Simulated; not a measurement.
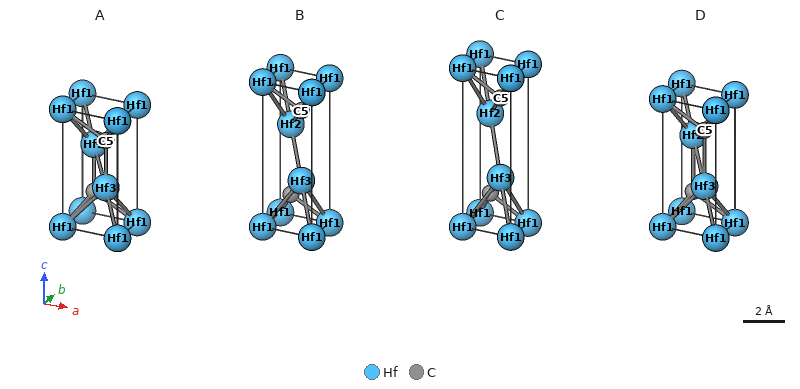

4 geometries from one relaxation of a crystal of Hf$_{3}$C$_{2}$ (built on the A-type sesquioxide_164 type) (coarse preliminary run), in shuffled order. The picture is a ball-and-stick view of the cell of the calculation, seen slightly off an axis.

Case: anti-A-type sesquioxide type (P-3m1, No. 164).

Theory: DFT PBE, scalar-relativistic, plane waves, PAW. Set-up: plane-wave cutoff 420 eV; k-point mesh 6 × 6 × 4; occupations gaussian; smearing width 0.1 eV; no spin polarisation; cell and atoms relaxed; force threshold 0.04 eV/Å; at most 70 steps.

Q: Order the frames from highest to lowest energy.

A: A, D, B, C. They are steps 0, 2, 5, 12, at +3.469 eV per cell of the calculation, +2.420 eV per cell of the calculation, +0.548 eV per cell of the calculation relative to the last. The largest moves relative to the cell, 0.56 Å, are those of C atoms. By element the largest moves are C 0.56 Å, Hf 0.25 Å. The volume changes by +3.9 %, with a = b 3.770 → 3.306 Å (−12.3 %), c 5.865 → 7.920 Å (+35.0 %). Among the contacts that change: C–Hf 2.346 → 3.982 Å, Hf–Hf 2.762 → 3.393 Å, Hf–Hf 3.770 → 3.306 Å, C–Hf 2.608 → 2.356 Å. Near contacts open: C–Hf (2.35 → 3.98 Å). Among the angles between lasting bonds that change: Hf–C–Hf 112.3° → 95.0°, Hf–C–Hf 163.1° → 175.8°, Hf–C–Hf 75.9° → 87.9°. The space group stays P-3m1 (No. 164). The energy falls by 3.469 eV per cell of the calculation in 10 accepted moves (12 points after the start). The largest force component goes from 2.5 to 0.019 eV/Å. The pressure goes from 4.13 to −0.31 GPa. At 2 points the geometry stayed and the basis and grid were re-selected for the new cell (energy shift of 0.233 eV per cell of the calculation at most each time).

The PBE cell relaxation behind this (5 atoms in its input) took 1.7 min on one thread of Arm Neoverse V1, with a peak memory of 0.39 GiB. Command: `dft run input.yaml --threads 1 --pin off --max-ram 2560MiB --backend cpu --events-out ev --progress --plain --runs-dir out`. The host was shared, and the program was a development build.
